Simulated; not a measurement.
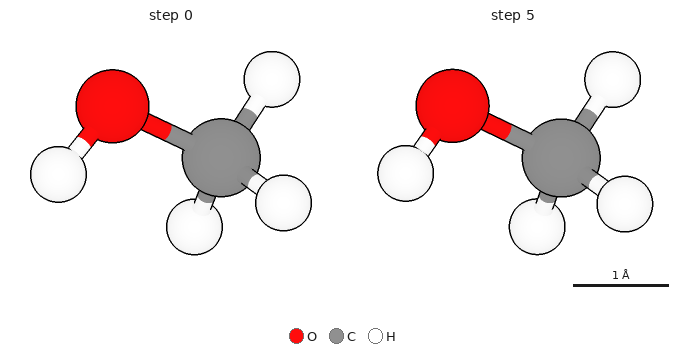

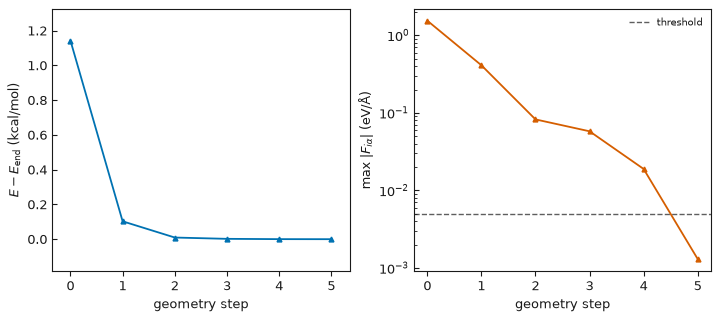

First and last geometry of a relaxation of CH₄O, with the history of the run. Style: ball-and-stick. Shown from a free direction.

It is one of the separated products of a reaction.

The calculation used RKS PBE0-D4/def2-TZVP. (force threshold 0.005 eV/Å; at most 200 steps)

### Did the run converge, and what did it change?

It converged. The largest move after the best rigid fit is that of an H atom, 0.056 Å. Largest moves by element: H 0.056 Å, O 0.033 Å, C 0.025 Å. Near-neighbour distances that change, for instance: H–O 0.994 → 0.959 Å, C–O 1.423 → 1.409 Å. Bond angles that change, for instance: C–O–H 111.4° → 108.5°, O–C–H 110.0° → 112.4°. The energy falls by 1.14 kcal/mol in 5 geometry steps. Largest force component: 1.5 eV/Å at the start, 0.0013 eV/Å at the end.

Timing: the PBE0-D4/def2-TZVP relaxation behind this (6 atoms in its input) took 1.4 s of wall time on 8 threads of Intel Xeon Platinum 8488C. The command was `dft run in.yaml --threads 8 --pin off --events-out ev --progress --plain --max-ram 19148MiB`. The host was shared, and the program was a development build.
